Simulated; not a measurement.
# Antimonene bilayer from above and from the side

Antimonene bilayer; a = 4.080 Å in the plane. The picture shows the structure after relaxing cell and atoms with PBE with D3(BJ) dispersion.

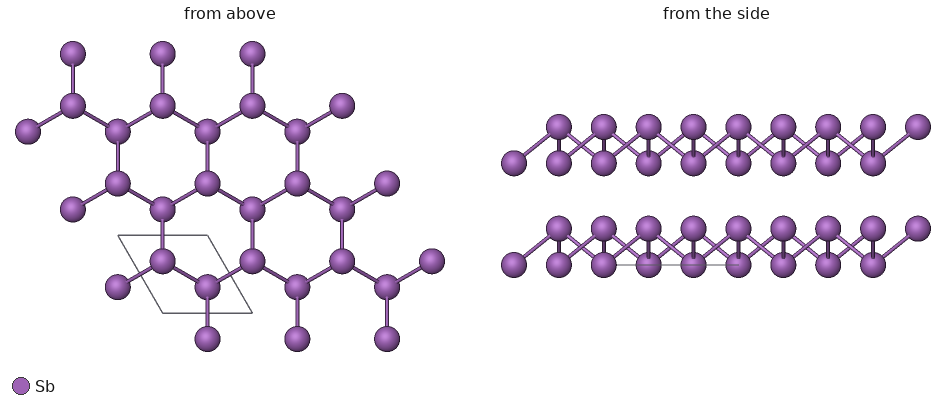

Two layers lie on one another. The gap between them, from the highest nuclei of one to the lowest of the next, measures 2.97 Å, and no bonds cross it. The closest atoms on its two sides are 3.79 Å apart. Each Sb has three Sb neighbours, 2.88 Å away.

Measured cost: 43 s on 4 threads of Arm Neoverse V2, shared host (cell relaxation, PBE-D3(BJ), Sb, 4 atoms, k-mesh 12×12×1, cutoff 420 eV).
